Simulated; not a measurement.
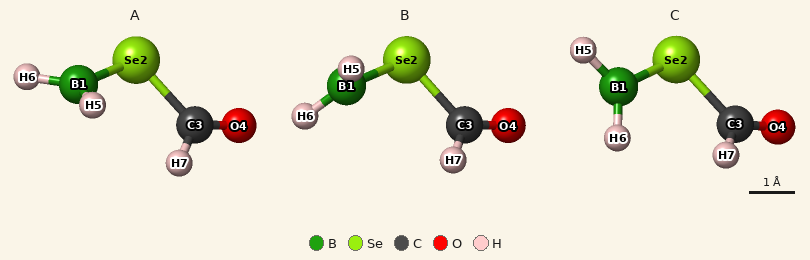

3 geometries from a converged minimum-energy path of CH₃BOSe, shuffled. Style: ball-and-stick. Shown at a tilt.

These are results of an electronic-structure code, RKS PBE0/def2-SVP, not measurements. Run with 7 movable images; climbing image; force threshold 0.05 eV/Å; iteration limit 48; starting path by image-dependent pair potential.

### Which frame is the top of the path?

B. In order along the path, whose images run from 0 to 8: C (image 1, +8.8 kJ/mol), B (image 4, +86.0 kJ/mol), A (image 6, +35.5 kJ/mol). The motion is a rotation about the B1–Se2 bond by about 180°. No bond forms or breaks between the ends. Among the angles between lasting bonds that change up to the highest image: B1–Se2–C3 97.1° → 100.9°, Se2–C3–H7 111.2° → 114.7°.

Cost: 4.6 min on 1 thread of Intel(R) Xeon(R) 6975P-C (Granite Rapids) (shared host), peak memory 0.27 GiB.
